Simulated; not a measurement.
The input:

```
crystal:
  lattice:
    - [0.0, 4.00886419, 0.0]
    - [4.00886419, 0.0, 0.0]
    - [2.00443259, 2.00443259, -6.95290509]
  atoms:
    - { symbol: Cs, position: [0.0, 0.0, 0.0] }
    - { symbol: Mn, position: [0.75, 0.25, 0.5] }
    - { symbol: Mn, position: [0.25, 0.75, 0.5] }
    - { symbol: W, position: [0.3362, 0.3362, 0.3276] }
    - { symbol: W, position: [0.6638, 0.6638, 0.6724] }
  symmetry: { tolerance: 0.0003 }
kpoints:
  mp_grid: { grid: [9, 9, 5], shift: [0, 0, 0] }
  band_path:
    path:
      - [0.0, 0.0, 0.0]
      - [0.5, 0.5, 0.5]
      - [0.5, 0.5, 0.25]
      - [0.0, 0.5, 0.0]
      - [0.0, 0.0, 0.0]
      - [0.0, 0.0, -0.5]
      - [0.0, 0.45844531, -0.27077735]
    npoints: 8
magnetization:
  spin_polarized: false
scf:
  occupations: { method: cold, width: 0.0711 }
  lower_state_search: "off"
  max_iter: 200
hamiltonian:
  pseudopotentials: { kind: paw }
  xc: r2scan
basis:
  ecutwfc: 500
  fft_grid_basis: typed
output:
  forces: true
  stress: true
  eigenvalues: true
  bader: true
  populations: true
  elf: true
  write_potential: true
  volumetric_format: npy
  dos:
    e_range: [-12, 8]
    de: 0.05
    projected: { site_lists: { Cs: [Cs], Mn: [Mn], W: [W] } }
checkpoint:
  read: saved_state
```

What does the calculation give for the electronic structure? The path is Γ–X–P–N–Γ–M–S.

A metal: 2 bands cross the Fermi level along this path. Bands cross the Fermi level on Γ–X, P–N, N–Γ and M–S, and not on X–P and Γ–M. At Γ the nearest levels lie 1.21 eV below and 0.22 eV above the Fermi level.

The run has no spin polarisation, so a magnetic state may lie lower. The structure was built from a prototype or by substitution, so it need not be a known phase. The atoms aren't at rest in this cell (largest force 1.2 eV/Å), so the relaxed material can differ. Spin-orbit coupling is left out, which matters for W.

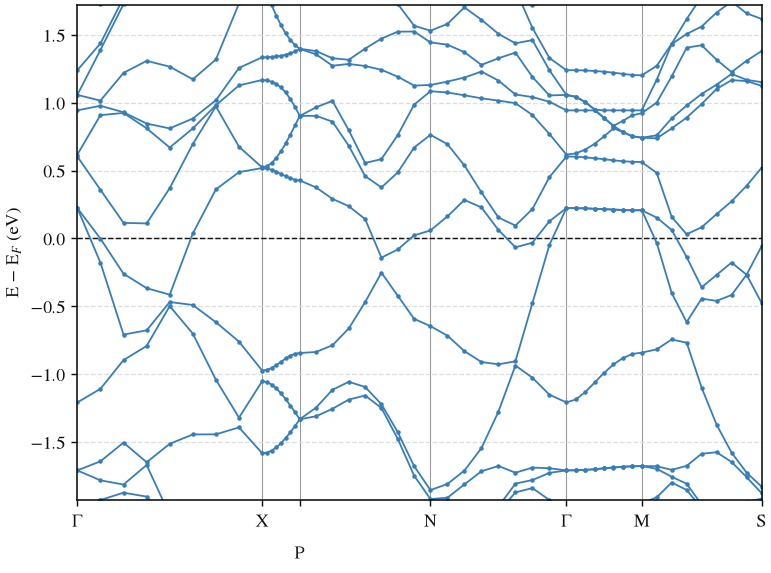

Band structure. Energies are counted from the Fermi level. The path runs straight from each named point to the next.

The run behind this (5 atoms in its input) took 3.3 min of wall time on one thread (processor not recorded). The program was a development build.
